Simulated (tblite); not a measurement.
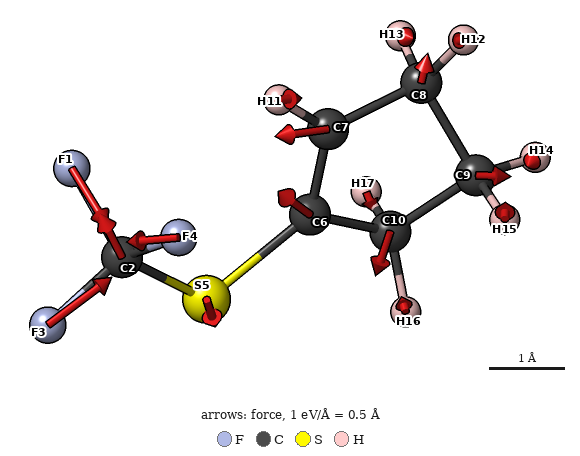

Starting geometry of C$_{6}$H$_{7}$F$_{3}$S with the computed forces as red arrows. Style: ball-and-stick. Shown at a tilt.

All numbers below come from tblite 0.8.0, GFN2-xTB geometry optimisation, gas phase. 

Question: Is this structure relaxed? If not, where do the atoms go?

Answer: It isn't relaxed: the largest force vector, on F3, is 2.21 eV/Å. The final displacements have little in common with the starting forces (cosine between the two patterns 0.23). The largest move after the best rigid fit is that of H17, 0.54 Å. Largest moves by element: H 0.54 Å, F 0.32 Å, S 0.21 Å, C 0.18 Å. Among the contacts that change: F1–C2 1.409 → 1.336 Å, C2–F3 1.376 → 1.329 Å, S5–C6 1.803 → 1.769 Å, C7–H11 1.101 → 1.074 Å. Bond angles that change, for instance: C2–S5–C6 112.8° → 100.8°, S5–C6–C10 123.7° → 116.9°, H16–C10–H17 114.5° → 107.8°. Among other motions, torsion angles change about C8–C9 by about 25°, C9–C10 by about 25°. After 58 geometry steps the energy has fallen by 15.2 kcal/mol.
